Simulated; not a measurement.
Consider PtCl2 (1T sheet).

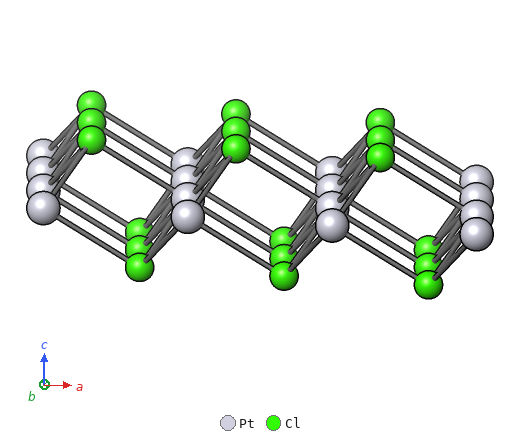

The structure (platinum light grey, chlorine green). 3×3×1 cells are drawn. Some periodic images of atoms are drawn too.

The cell holds 3 atoms: 1 Pt and 2 Cl. Its edges and angles: a = 3.621 Å, b = 3.621 Å, c = 30.182 Å, α = 90.0°, β = 90.0°, γ = 120.0°. Vacuum lies along c.

```xyz
3
Lattice="2.5608 0.0000 -2.5608 -2.5608 2.5608 0.0000 17.4258 17.4258 17.4258" Properties=species:S:1:pos:R:3
Pt    5.5400    5.5400    5.5400
Cl    5.4337    7.9944    5.4337
Cl    5.6464    5.6464    3.0856
```

The structure was relaxed with LDA. The structure was generated from a model, not taken from a measurement. The runs that relaxed it are not among those shown. The program's search for lower electronic states was switched off, so nothing shows that the state found is the lowest. Spin-orbit coupling is left out unless a run names it. PAW set soft_2, made with PBE.

A constrained-RPA run (non-magnetic LDA; Pt eg, bands v1 to c1, 6×6×1 mesh, medium accuracy) builds 2 functions on bands 0.71 eV wide, with 2.0 electrons in the window. The bare on-site interaction is 9.2 eV and the bare J 0.46 eV.

Question: Estimate U, U′ and J.

On the Pt eg shell, U = 2.91 eV (32 % of the bare value), U′ = 2.42 eV, J = 0.25 eV.

The parent state is non-magnetic and the interaction static (zero frequency); U depends on the window and the orbitals, so it belongs to this model alone. Spin-orbit coupling, which is strong for atoms this heavy, is left out.

The run (SCF and constrained RPA, LDA, PtCl2, 3 atoms, k-mesh 6×6×1, cutoff 420 eV, screening k-mesh 6×6×1) took 35 s on 8 threads of Intel Xeon Platinum 8559C (Emerald Rapids), shared host.

[Paths, hosts, dates, memory and timing lines, banners, echoed tables and standing remarks are left out of the program output.]

[Logs are printed without paths, hosts, clocks, repeated set-up lines and the standing remarks that a program may print on its own settings, such as how far it seeks lower states.]

[Runs of the session that timed out or met a known fault of the program may be left out.]

[Hosts, paths, dates, database ids (printed as entryN), source tags and the programs' standing remarks are cut or masked in the printed files.]
